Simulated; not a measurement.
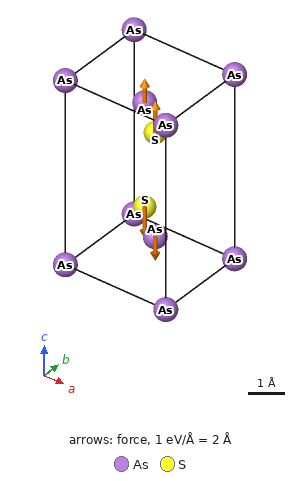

Starting geometry of a crystal of As3S2 (built on the A-type sesquioxide_164 type) with the computed forces as orange arrows. The picture is a ball-and-stick view of the cell of the calculation, seen from a free direction.

Case: anti-A-type sesquioxide type (P-3m1, No. 164).

Level of theory: DFT PBE, scalar-relativistic, plane waves, PAW.

The input:
```yaml
crystal:
  lattice:
    - [4.781531903, 0.0, 0.0]
    - [-2.3907659515, 4.140928097, 0.0]
    - [0.0, 0.0, 5.4740414408]
  atoms:
    - { symbol: As, position: [0.0, 0.0, 0.0] }
    - { symbol: As, position: [0.3333333333, 0.6666666667, 0.777375398] }
    - { symbol: As, position: [0.6666666667, 0.3333333333, 0.222624602] }
    - { symbol: S, position: [0.3333333333, 0.6666666667, 0.2120893171] }
    - { symbol: S, position: [0.6666666667, 0.3333333333, 0.7879106829] }
basis:
  ecutwfc: 420
kpoints:
  mp_grid: { grid: [12, 12, 8] }
hamiltonian:
  xc: pbe
scf:
  occupations: { method: gaussian, width: 0.1 }
output:
  forces: true
  stress: true
  eigenvalues: true
relax:
  adjacent_minimum: "off"
  f_tol: 0.01
  max_steps: 80
  cell: { stress_tol: 0.05 }
```

Run as
```bash
dft run input.yaml --threads 1 --pin off --max-ram 2560MiB --backend cpu --events-out ev --progress --plain --runs-dir out
```

Is this structure relaxed? If not, where do the atoms go?

It isn't relaxed: the largest force vector, on S atoms, is 0.47 eV/Å. The atoms end up moving mostly along the starting forces (cosine between the two patterns 0.99). The largest moves relative to the cell, 0.20 Å, are those of As2, As3, S4 and S5. As2 goes along +c. By element the largest moves are As 0.20 Å, S 0.20 Å. The drawn cell changes as follows: a = b 4.782 → 4.946 Å (+3.4 %), c 5.474 → 5.950 Å (+8.7 %); the volume changes by +16.3 %. Some distances before and after: As2–S4 3.094 → 3.757 Å, As2–S4 (another image) 2.380 → 2.192 Å. The space group stays P-3m1 (No. 164). Over 10 accepted moves (13 points after the start) the energy falls by 35.8 meV per atom. Largest force component: 0.47 eV/Å at the start, 0.0012 eV/Å at the end. Pressure: 0.10 GPa at the start and 0.00 GPa at the end. The line search rejected the trial step at point 5 of the run, counted from 0. At 2 points the geometry stayed and the basis and grid were re-selected for the new cell (energy shift of 0.6 meV per atom at most each time).

The PBE cell relaxation behind this (5 atoms in its input) needed 8.3 min of wall time on one thread of Arm Neoverse V1, with a peak memory of 0.68 GiB. The host was shared, and the program was a development build.
